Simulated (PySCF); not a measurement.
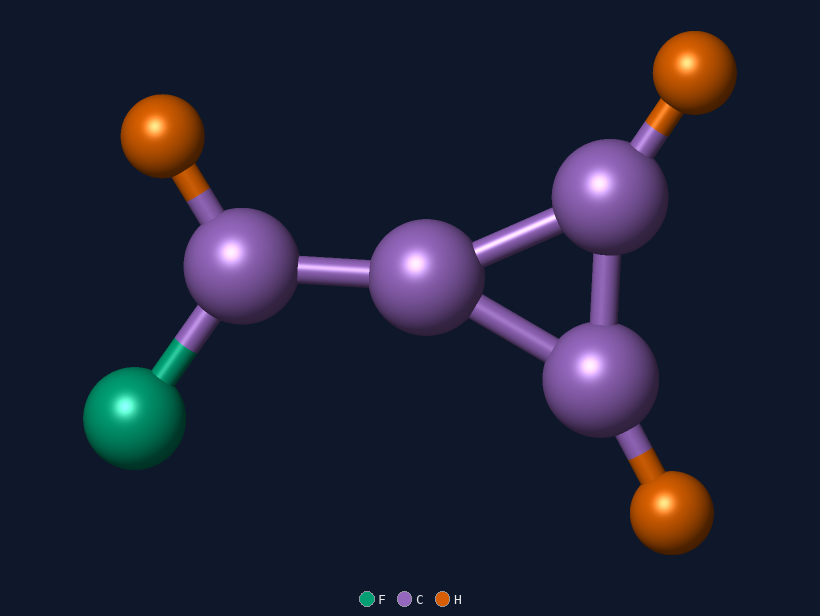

Simulated data, not a measurement (program: PySCF).

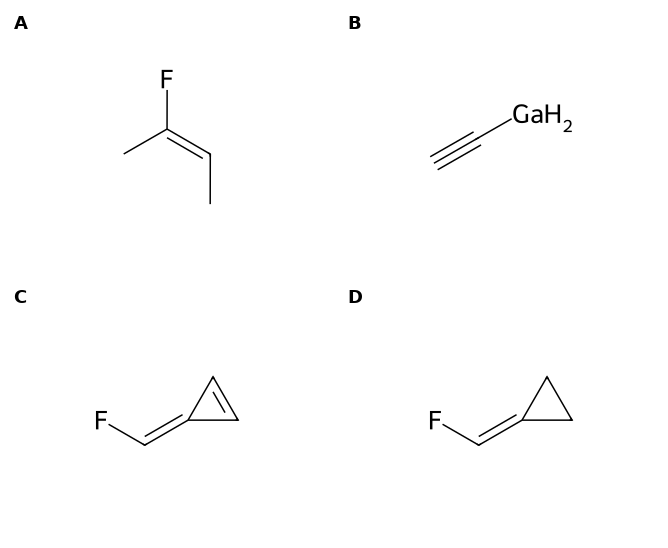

Which structural formula matches the 3D model?

C, `FC=C1C=C1`.

Timing: 4 timed runs behind this (inputs of 6 to 12 atoms) needed 11 to 34 s of wall time each, on one thread of Arm Neoverse V1 or Arm Neoverse V2. The hosts were shared with other jobs.
